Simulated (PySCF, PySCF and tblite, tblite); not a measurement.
# C5H7FSe: telling isomers apart by computed NMR, part 2 of 4

PySCF and tblite. Atoms count from 0.

## 7. The ensemble, isomer A: properties at PBE0/pcSseg-1

Job settings and geometry (Å):

```
{"job": {"study": "conf", "smiles": "C=C[C@@H]1[Se]C[C@@H]1F", "search": {"seed": 4119, "n_embed": 60, "ff_keep": 14, "window": 2.5, "nmax": 6, "temps": [250, 298.15, 350], "t_ref": 298.15, "order": 0.002}, "level": {"nmr": {"xc": "PBE0", "basis": "pcSseg-1"}, "j": {"xc": "B3LYP", "basis": {"default": "6-31G*", "H": "pcJ-1", "F": "pcJ-1"}, "nuclei": ["H", "F", "P", "Si", "B"]}}, "kind": "conf"}, "charge": 0, "multiplicity": 1}
C     -2.444532     0.019822     0.480476
C     -1.123805    -0.005685     0.552590
C     -0.248640    -0.179988    -0.622125
Se     0.805856    -1.912709    -0.514370
C      1.990257    -0.426664     0.043395
C      1.067362     0.606345    -0.584316
F      0.990937     1.775809     0.133877
H     -2.962785    -0.081150    -0.459190
H     -3.056141     0.147253     1.356305
H     -0.620613     0.100286     1.503816
H     -0.800202    -0.106332    -1.559855
H      2.010397    -0.352616     1.129975
H      3.000880    -0.472211    -0.355182
H      1.390351     0.887368    -1.592725
```

The log of the run:

```text
conformer  sym    E(xTB)   E(DFT)   G(298.15 K)  weight  dipole/D
    1     C1      0.000    0.000    0.000   0.9669    0.496
    2     C1      1.465    1.724    1.999   0.0331    0.353

mean shielding (ppm) by class
class atoms           250 K   298.15 K      350 K
  0 C  0             62.746     62.778     62.819
  1 C  1             42.513     42.518     42.525
  2 C  2            125.052     125.11    125.185
  3 Se 3           1556.322   1555.245    1553.85
  4 C  4            151.868    151.857    151.843
  5 C  5             99.425      99.44      99.46
  6 F  6            327.323    327.368    327.426
  7 H  7             26.177     26.168     26.156
  8 H  8             26.174     26.176     26.177
  9 H  9             24.884      24.89     24.897
 10 H  10            27.352     27.352     27.352
 11 H  11            27.817     27.814     27.809
 12 H  12            28.443     28.442      28.44
 13 H  13            26.106     26.104     26.101
```

The search (ETKDG, UFF, GFN2-xTB) embedded 60 structures, kept 3 distinct ones after the force field and 2 after xTB; 2 were carried on (window 2.5 kcal/mol at the search's own energies). Energies: PBE0/pcSseg-1 with D3(BJ).

The conformers at 298 K:

```csv
no.,group,mirror pair,ΔE xTB,ΔE DFT,ΔG,weight (%),μ (D),C0–C1–C2–Se3 (°),"A, B, C (GHz)"
1,C1,no,0.00,0.00,0.00,96.7,0.50,-116,"2.28, 1.51, 0.98"
2,C1,no,1.47,1.72,2.00,3.3,0.35,93,"2.81, 1.39, 1.08"
```

Energies in kcal/mol. ΔG holds xTB vibrations and rotation, symmetry numbers and mirror pairs.

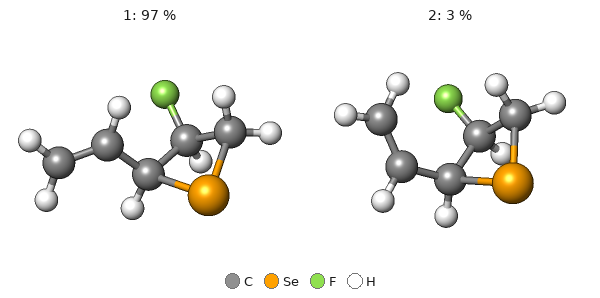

The conformers with their weights.

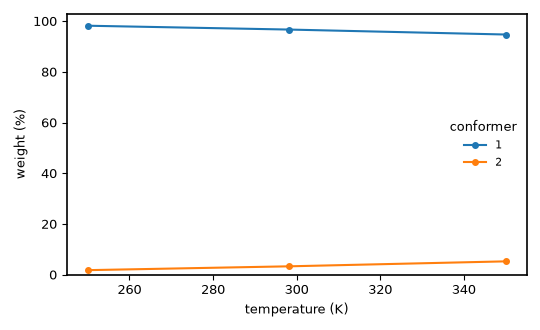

Weights against temperature.

Other ways of weighting, at the same temperature:

```csv
scheme,1,2,mean μ (D)
DFT free energy,97,3,0.49
"DFT energy, symmetry counted",95,5,0.49
DFT energy alone,95,5,0.49
"xTB energy, symmetry counted",92,8,0.48
xTB free energy,95,5,0.49
lowest conformer only,100,0,0.50
equal weights,50,50,0.42
conformers found from three starts alone,100,0,0.50
```

Shifts against references run at the same level (¹³C TMS 186.9, ¹⁹F CFCl3 170.9, ⁷⁷Se Me2Se 1758, ¹H TMS 31.72 ppm of shielding), by class of atoms, at 298 K:

```csv
atoms,environment,no. 1,no. 2,average
C1,alkene CH,144.4,144.1,144.4
C0,terminal =CH2 carbon,124.2,122.1,124.1
C5,sp3 CH bonded to F,87.5,86.5,87.5
C2,allylic sp3 CH bonded to Se,61.9,58.1,61.8
C4,sp3 CH2 bonded to Se,35.0,35.8,35.1
H9,hydrogen on an alkene CH,6.84,6.48,6.83
H13,hydrogen on an sp3 CH bonded to F,5.61,5.77,5.61
H7,hydrogen on a terminal =CH2 carbon,5.53,6.13,5.55
H8,hydrogen on a terminal =CH2 carbon,5.54,5.47,5.54
H10,hydrogen on an allylic sp3 CH bonded to Se,4.36,4.35,4.36
H11,hydrogen on an sp3 CH2 bonded to Se,3.90,4.12,3.90
H12,hydrogen on an sp3 CH2 bonded to Se,3.27,3.36,3.27
Se3,"selenium bonded to 2 C, in a 4-membered ring",201,272,203
F6,fluorine on an sp3 carbon,-156.3,-159.3,-156.4
```

Couplings (Hz, B3LYP/6-31G*+pcJ-1; one pair named for each class), from conformers that hold 100 % of the weight:

```csv
pair,bonds,no. 1,no. 2,average
F6–H13,2,59.5,61.3,59.5
H11–H12,2,-9.6,-8.8,-9.6
F6–H11,3,19.9,14.7,19.7
H7–H9,3,16.3,18.0,16.4
H8–H9,3,11.4,13.1,11.5
H9–H10,3,11.2,7.4,11.0
H12–H13,3,9.3,9.2,9.3
H10–H13,3,9.2,9.2,9.2
H11–H13,3,9.0,10.3,9.0
F6–H12,3,2.7,0.7,2.6
F6–H9,4,2.4,-1.0,2.3
H10–H11,4,-1.6,-1.6,-1.6
H10–H12,4,1.0,1.0,1.0
H8–H10,4,-0.8,-1.1,-0.8
H9–H13,4,-0.8,0.4,-0.8
```

Effective distances for nuclear Overhauser effects, ⟨r⁻⁶⟩^(−1/6) over all pairs of two classes (Å): H11···H12 1.79; H7···H8 1.83; H10···H13 2.40; H7···H10 2.44; H8···H9 2.44; H12···H13 2.44; H9···H11 2.71; H9···H10 3.02.

## 8. GFN2-xTB relaxation, isomer B, conformer 1

Job settings and geometry (Å):

```
{"job": {"xc": "GFN2-xTB", "basis": "xTB", "kind": "relax"}, "charge": 0, "multiplicity": 1}
C     -2.492900    -0.143100    -0.485800
C     -1.328500     0.020400     0.114700
C     -0.045300    -0.506400    -0.496400
Se     0.458100     0.572000    -2.055300
C      1.866400     0.702100    -0.705000
C      1.195900    -0.196800     0.315200
F      1.947900    -1.339400     0.530500
H     -2.563900    -0.631200    -1.444400
H     -3.403400     0.226900    -0.016800
H     -1.303700     0.505800     1.097400
H     -0.135300    -1.583400    -0.759600
H      1.968800     1.744600    -0.346000
H      2.820500     0.288500    -1.080100
H      1.014600     0.339500     1.270200
```

The log of the run:

```text
step      E/eV     max force
  0    -601.93111    1.945
  1    -602.02262    0.810
  2    -602.06473    0.550
  3    -602.07968    0.534
  4    -602.09089    0.324
  5    -602.09771    0.228
  6    -602.10203    0.170
  7    -602.10435    0.124
  8    -602.10621    0.112
  9    -602.10772    0.110
 10    -602.10873    0.069
 11    -602.10934    0.065
 12    -602.10995    0.084
 13    -602.11075    0.122
 14    -602.11165    0.118
 15    -602.11243    0.082
 16    -602.11306    0.085
 17    -602.11367    0.072
 18    -602.11435    0.089
 19    -602.11498    0.070
 20    -602.11548    0.065
 21    -602.11599    0.058
 22    -602.11672    0.098
 23    -602.11782    0.137
 24    -602.11919    0.128
 25    -602.12044    0.095
 26    -602.12142    0.078
 27    -602.12236    0.073
 28    -602.12361    0.124
 29    -602.12548    0.148
 30    -602.12805    0.158
 31    -602.13127    0.176
 32    -602.13504    0.158
 33    -602.13921    0.182
 34    -602.14445    0.229
 35    -602.15093    0.207
 36    -602.15421    0.242
 37    -602.14385    0.427
 38    -602.16080    0.167
 39    -602.16307    0.162
 40    -602.16950    0.238
 41    -602.17291    0.210
 42    -602.18485    0.173
 43    -602.18929    0.178
 44    -602.19478    0.203
 45    -602.19763    0.190
 46    -602.20092    0.207
 47    -602.20335    0.095
 48    -602.20507    0.086
 49    -602.20629    0.132
 50    -602.20883    0.169
 51    -602.21129    0.155
 52    -602.21340    0.118
 53    -602.21471    0.074
 54    -602.21573    0.092
 55    -602.21671    0.089
 56    -602.21762    0.064
 57    -602.21833    0.062
 58    -602.21893    0.077
 59    -602.21959    0.065
 60    -602.22032    0.059
 61    -602.22092    0.050
 62    -602.22126    0.040
 63    -602.22126    0.040
 64    -602.22137    0.032
 65    -602.22167    0.040
 66    -602.22174    0.031
 67    -602.22185    0.039
 68    -602.22201    0.036
 69    -602.22208    0.020
 70    -602.22215    0.024
 71    -602.22224    0.027
 72    -602.22237    0.037
 73    -602.22254    0.040
 74    -602.22275    0.059
 75    -602.22304    0.068
 76    -602.22340    0.054
 77    -602.22379    0.052
 78    -602.22413    0.043
 79    -602.22443    0.056
 80    -602.22479    0.065
 81    -602.22528    0.070
 82    -602.22586    0.073
 83    -602.22633    0.055
 84    -602.22661    0.045
 85    -602.22681    0.039
 86    -602.22698    0.034
 87    -602.22712    0.030
 88    -602.22720    0.024
 89    -602.22727    0.023
 90    -602.22735    0.028
 91    -602.22744    0.032
 92    -602.22751    0.025
 93    -602.22755    0.015
 94    -602.22758    0.013
 95    -602.22761    0.020
 96    -602.22765    0.022
 97    -602.22768    0.015
 98    -602.22770    0.013
 99    -602.22773    0.013
100    -602.22776    0.022
101    -602.22780    0.021
102    -602.22782    0.014
103    -602.22784    0.011
104    -602.22786    0.009
105    -602.22787    0.009
106    -602.22788    0.010
107    -602.22789    0.008
108    -602.22789    0.007
109    -602.22790    0.007
110    -602.22790    0.008
111    -602.22791    0.007
112    -602.22792    0.007
113    -602.22793    0.009
114    -602.22794    0.009
115    -602.22795    0.009
116    -602.22798    0.015
117    -602.22800    0.014
118    -602.22802    0.009
119    -602.22802    0.006
120    -602.22803    0.005
121    -602.22803    0.007
122    -602.22804    0.007
123    -602.22804    0.005
124    -602.22804    0.005
125    -602.22805    0.007
126    -602.22806    0.009
127    -602.22807    0.009
128    -602.22807    0.005
129    -602.22808    0.005
130    -602.22808    0.003
```

Gain 0.297 eV; displacement 0.57 Å root mean square.

**GFN2-xTB relaxation, isomer B, conformer 2**

Job settings and geometry (Å):

```
{"job": {"xc": "GFN2-xTB", "basis": "xTB", "kind": "relax"}, "charge": 0, "multiplicity": 1}
C      1.945600     0.725400     0.099400
C      1.454700    -0.497300     0.313900
C     -0.006600    -0.810300     0.428300
Se    -0.933800     0.341600     1.703400
C     -1.721800     0.622900    -0.038900
C     -0.837300    -0.365200    -0.791500
F     -1.574600    -1.411900    -1.304900
H      1.277800     1.581300    -0.021000
H      3.013200     0.887800     0.041700
H      2.158900    -1.321000     0.450100
H     -0.187100    -1.880000     0.666900
H     -1.562500     1.665000    -0.388900
H     -2.797800     0.335100    -0.052500
H     -0.229300     0.126100    -1.589300
```

The log of the run:

```text
step      E/eV     max force
  0    -601.93944    1.588
  1    -602.03477    0.738
  2    -602.07078    0.588
  3    -602.08331    0.324
  4    -602.09173    0.250
  5    -602.10008    0.227
  6    -602.10356    0.194
  7    -602.10642    0.122
  8    -602.10821    0.105
  9    -602.11024    0.124
 10    -602.11156    0.083
 11    -602.11219    0.063
 12    -602.11255    0.056
 13    -602.11296    0.065
 14    -602.11345    0.070
 15    -602.11396    0.076
 16    -602.11444    0.068
 17    -602.11493    0.052
 18    -602.11546    0.066
 19    -602.11597    0.061
 20    -602.11641    0.078
 21    -602.11685    0.067
 22    -602.11741    0.081
 23    -602.11811    0.104
 24    -602.11892    0.091
 25    -602.11975    0.099
 26    -602.12056    0.083
 27    -602.12142    0.083
 28    -602.12238    0.109
 29    -602.12344    0.097
 30    -602.12470    0.112
 31    -602.12625    0.123
 32    -602.12824    0.119
 33    -602.13107    0.178
 34    -602.13566    0.214
 35    -602.14261    0.192
 36    -602.14686    0.298
 37    -602.13303    0.531
 38    -602.15384    0.155
 39    -602.15715    0.124
 40    -602.16362    0.281
 41    -602.16590    0.117
 42    -602.16743    0.100
 43    -602.17009    0.083
 44    -602.17094    0.092
 45    -602.17170    0.068
 46    -602.17213    0.041
 47    -602.17235    0.030
 48    -602.17235    0.030
 49    -602.17242    0.023
 50    -602.17257    0.026
 51    -602.17265    0.031
 52    -602.17280    0.030
 53    -602.17295    0.028
 54    -602.17303    0.024
 55    -602.17312    0.023
 56    -602.17323    0.027
 57    -602.17332    0.021
 58    -602.17339    0.020
 59    -602.17345    0.023
 60    -602.17352    0.024
 61    -602.17358    0.018
 62    -602.17362    0.017
 63    -602.17365    0.015
 64    -602.17367    0.016
 65    -602.17369    0.013
 66    -602.17372    0.015
 67    -602.17373    0.015
 68    -602.17375    0.009
 69    -602.17376    0.009
 70    -602.17377    0.008
 71    -602.17379    0.010
 72    -602.17380    0.009
 73    -602.17381    0.009
 74    -602.17383    0.010
 75    -602.17384    0.013
 76    -602.17387    0.017
 77    -602.17392    0.021
 78    -602.17400    0.025
 79    -602.17409    0.025
 80    -602.17416    0.023
 81    -602.17422    0.022
 82    -602.17430    0.024
 83    -602.17440    0.030
 84    -602.17452    0.030
 85    -602.17463    0.026
 86    -602.17474    0.025
 87    -602.17486    0.033
 88    -602.17502    0.038
 89    -602.17517    0.036
 90    -602.17529    0.025
 91    -602.17537    0.026
 92    -602.17545    0.040
 93    -602.17552    0.047
 94    -602.17564    0.036
 95    -602.17582    0.033
 96    -602.17591    0.019
 97    -602.17602    0.024
 98    -602.17611    0.028
 99    -602.17621    0.030
100    -602.17635    0.034
101    -602.17649    0.037
102    -602.17652    0.029
103    -602.17665    0.020
104    -602.17668    0.020
105    -602.17672    0.017
106    -602.17675    0.014
107    -602.17678    0.013
108    -602.17681    0.013
109    -602.17684    0.016
110    -602.17687    0.014
111    -602.17689    0.041
112    -602.17695    0.017
113    -602.17699    0.016
114    -602.17707    0.034
115    -602.17712    0.027
116    -602.17720    0.031
117    -602.17156    0.411
118    -602.17733    0.016
119    -602.17738    0.014
120    -602.17749    0.119
121    -602.17768    0.030
122    -602.17788    0.046
123    -602.17149    0.445
124    -602.17804    0.030
125    -602.17816    0.030
126    -602.17574    0.327
127    -602.17849    0.024
128    -602.17875    0.027
129    -602.17471    0.404
130    -602.17899    0.050
131    -602.17907    0.086
132    -602.17892    0.107
133    -602.18017    0.084
134    -602.18024    0.185
135    -602.18083    0.096
136    -602.18148    0.055
137    -602.18409    0.098
138    -602.18337    0.293
139    -602.18644    0.072
140    -602.18751    0.031
141    -602.18318    0.387
142    -602.18868    0.050
143    -602.18937    0.049
144    -602.18445    0.374
145    -602.19012    0.032
146    -602.19059    0.035
147    -602.18827    0.272
148    -602.19121    0.027
149    -602.19152    0.030
150    -602.19171    0.109
151    -602.19206    0.035
152    -602.19220    0.029
153    -602.19268    0.027
154    -602.19280    0.026
155    -602.19290    0.032
156    -602.19299    0.037
157    -602.19311    0.028
158    -602.19323    0.034
159    -602.19337    0.030
160    -602.19351    0.034
161    -602.19368    0.038
162    -602.19404    0.056
163    -602.19444    0.056
164    -602.19472    0.042
165    -602.19503    0.055
166    -602.19540    0.058
167    -602.19569    0.038
168    -602.19592    0.033
169    -602.19607    0.024
170    -602.19614    0.022
171    -602.19620    0.013
172    -602.19623    0.011
173    -602.19626    0.019
174    -602.19628    0.025
175    -602.19631    0.019
176    -602.19632    0.012
177    -602.19633    0.007
178    -602.19634    0.005
179    -602.19635    0.006
180    -602.19635    0.005
181    -602.19636    0.006
182    -602.19636    0.004
183    -602.19636    0.003
```

The energy fell by 0.257 eV, and the atoms moved 0.72 Å (root mean square).

## 9. Shieldings, isomer B, conformer 1: PBE0/pcSseg-1

Job settings and geometry (Å):

```
{"job": {"xc": "PBE0", "basis": "pcSseg-1", "kind": "nmr", "pop": false}, "charge": 0, "multiplicity": 1}
C     -2.544073    -0.525718    -0.311256
C     -1.440729     0.135898     0.000501
C     -0.128745    -0.129706    -0.611381
Se     0.643492     1.353191    -1.765976
C      2.102999     0.574799    -0.678225
C      1.110008    -0.064586     0.280542
F      1.507355    -1.299706     0.735384
H     -2.541411    -1.320254    -1.039155
H     -3.488208    -0.303534     0.154539
H     -1.463806     0.935639     0.729872
H     -0.128276    -1.036883    -1.219012
H      2.789608     1.299607    -0.247878
H      2.644861    -0.170310    -1.259550
H      0.936247     0.551090     1.170020
```

The log of the run:

```text
coarse grid: 55840 points
cycle   1  E = -2695.1362539673  dE = -1.418e-01  |g| = 8.188e-01  |ddm| = 3.545e+00
cycle   2  E = -2695.1048771840  dE =  3.138e-02  |g| = 7.954e-01  |ddm| = 8.691e-01
cycle   3  E = -2695.1866701872  dE = -8.179e-02  |g| = 2.053e-01  |ddm| = 6.731e-01
cycle   4  E = -2695.1934114834  dE = -6.741e-03  |g| = 4.636e-02  |ddm| = 1.783e-01
cycle   5  E = -2695.1937469226  dE = -3.354e-04  |g| = 1.770e-02  |ddm| = 4.896e-02
cycle   6  E = -2695.1938290617  dE = -8.214e-05  |g| = 3.628e-03  |ddm| = 1.919e-02
cycle   7  E = -2695.1938321047  dE = -3.043e-06  |g| = 1.094e-03  |ddm| = 4.061e-03
final grid: 118328 points
cycle   8  E = -2695.1938780173  dE =  8.810e-08  |g| = 1.306e-03  |ddm| = 2.741e-03
cycle   9  E = -2695.1938776795  dE =  3.377e-07  |g| = 1.742e-03  |ddm| = 2.840e-03
cycle  10  E = -2695.1938784270  dE = -7.475e-07  |g| = 2.517e-04  |ddm| = 1.664e-03
cycle  11  E = -2695.1938784425  dE = -1.550e-08  |g| = 3.345e-05  |ddm| = 2.293e-04
cycle  12  E = -2695.1938784427  dE = -1.687e-10  |g| = 5.283e-06  |ddm| = 2.345e-05
converged SCF energy = -2695.1938784427

GIAO shielding tensors (ppm)
atom      isotropic    diamagn.    paramagn.     s11        s22        s33       span
  0 C       61.599     252.825    -191.226    -48.229     73.897    159.130    207.359
  1 C       38.804     252.485    -213.680    -79.779     54.527    141.665    221.445
  2 C      125.132     247.639    -122.507     93.840    125.400    156.155     62.314
  3 Se    1608.110    2999.381   -1391.270    646.147   1715.573   2462.611   1816.464
  4 C      154.460     250.973     -96.513    138.204    142.754    182.422     44.219
  5 C       94.616     239.603    -144.986     66.673     79.639    137.537     70.864
  6 F      314.882     472.159    -157.278    213.162    343.435    388.048    174.886
  7 H       26.089      30.508      -4.419     22.301     25.110     30.857      8.555
  8 H       26.319      28.458      -2.139     23.383     25.111     30.462      7.079
  9 H       25.390      30.688      -5.298     22.562     24.025     29.584      7.022
 10 H       26.899      31.521      -4.621     23.612     25.538     31.547      7.935
 11 H       28.647      28.814      -0.166     24.146     25.552     36.244     12.098
 12 H       28.201      29.330      -1.129     23.675     26.358     34.570     10.895
 13 H       26.529      29.296      -2.766     23.480     27.778     28.330      4.849
```

It took 39 s on 1 thread of Intel Xeon Platinum 8488C, shared host; peak memory 0.8 GiB.

In short: HOMO -6.44 eV, LUMO -1.03 eV; dipole 0.57 D.

## 10. Shieldings, isomer B, conformer 2: PBE0/pcSseg-1

Job settings and geometry (Å):

```
{"job": {"xc": "PBE0", "basis": "pcSseg-1", "kind": "nmr", "pop": false}, "charge": 0, "multiplicity": 1}
C      2.351373     0.512761     0.439851
C      1.495519    -0.403395     0.033060
C      0.050692    -0.425762     0.368995
Se    -0.779845     1.181125     1.229533
C     -2.041125     0.471244    -0.116156
C     -0.939368    -0.328301    -0.795125
F     -1.355743    -1.552840    -1.261444
H      2.028504     1.333217     1.064830
H      3.393627     0.483031     0.175481
H      1.807144    -1.228607    -0.596691
H     -0.198123    -1.295436     0.987001
H     -2.531897     1.227061    -0.724196
H     -2.775829    -0.175222     0.362399
H     -0.505607     0.200650    -1.650746
```

The log of the run:

```text
coarse grid: 55840 points
cycle   1  E = -2695.1330414898  dE = -1.193e-01  |g| = 8.205e-01  |ddm| = 3.557e+00
cycle   2  E = -2695.1050932311  dE =  2.795e-02  |g| = 7.854e-01  |ddm| = 8.307e-01
cycle   3  E = -2695.1849191704  dE = -7.983e-02  |g| = 2.019e-01  |ddm| = 6.137e-01
cycle   4  E = -2695.1910347962  dE = -6.116e-03  |g| = 5.168e-02  |ddm| = 1.515e-01
cycle   5  E = -2695.1914434157  dE = -4.086e-04  |g| = 1.739e-02  |ddm| = 5.522e-02
cycle   6  E = -2695.1915264448  dE = -8.303e-05  |g| = 4.215e-03  |ddm| = 2.164e-02
cycle   7  E = -2695.1915306593  dE = -4.215e-06  |g| = 1.057e-03  |ddm| = 4.488e-03
final grid: 118328 points
cycle   8  E = -2695.1915155678  dE =  1.289e-07  |g| = 1.377e-03  |ddm| = 3.431e-03
cycle   9  E = -2695.1915151344  dE =  4.334e-07  |g| = 1.950e-03  |ddm| = 2.908e-03
cycle  10  E = -2695.1915160468  dE = -9.124e-07  |g| = 1.803e-04  |ddm| = 1.625e-03
cycle  11  E = -2695.1915160545  dE = -7.698e-09  |g| = 4.286e-05  |ddm| = 1.996e-04
cycle  12  E = -2695.1915160548  dE = -3.301e-10  |g| = 8.821e-06  |ddm| = 3.754e-05
converged SCF energy = -2695.1915160548

GIAO shielding tensors (ppm)
atom      isotropic    diamagn.    paramagn.     s11        s22        s33       span
  0 C       61.059     254.053    -192.994    -50.031     69.831    163.378    213.409
  1 C       42.037     253.923    -211.886    -75.103     45.941    155.273    230.376
  2 C      123.035     248.572    -125.536     84.945    131.660    152.501     67.556
  3 Se    1735.054    2999.457   -1264.402    862.036   1829.041   2514.086   1652.051
  4 C      155.918     250.531     -94.613    138.951    145.273    183.529     44.578
  5 C       93.774     243.851    -150.077     64.765     78.044    138.513     73.749
  6 F      319.056     471.729    -152.672    230.354    343.095    383.720    153.367
  7 H       26.403      31.561      -5.158     22.529     24.126     32.555     10.026
  8 H       26.104      28.269      -2.164     23.586     25.111     29.616      6.030
  9 H       24.999      30.268      -5.269     22.436     24.446     28.114      5.678
 10 H       26.708      30.320      -3.612     22.415     26.100     31.608      9.193
 11 H       28.755      29.087      -0.332     24.013     25.567     36.686     12.673
 12 H       28.162      29.417      -1.255     23.669     26.161     34.655     10.986
 13 H       26.705      29.943      -3.238     23.795     27.276     29.043      5.248
```

It took 30 s on 1 thread of Intel Xeon Platinum 8488C, shared host; peak memory 0.91 GiB.

This run: HOMO -6.45 eV, LUMO -0.59 eV; dipole 0.58 D.

(Part 2 of 4 ends here.)
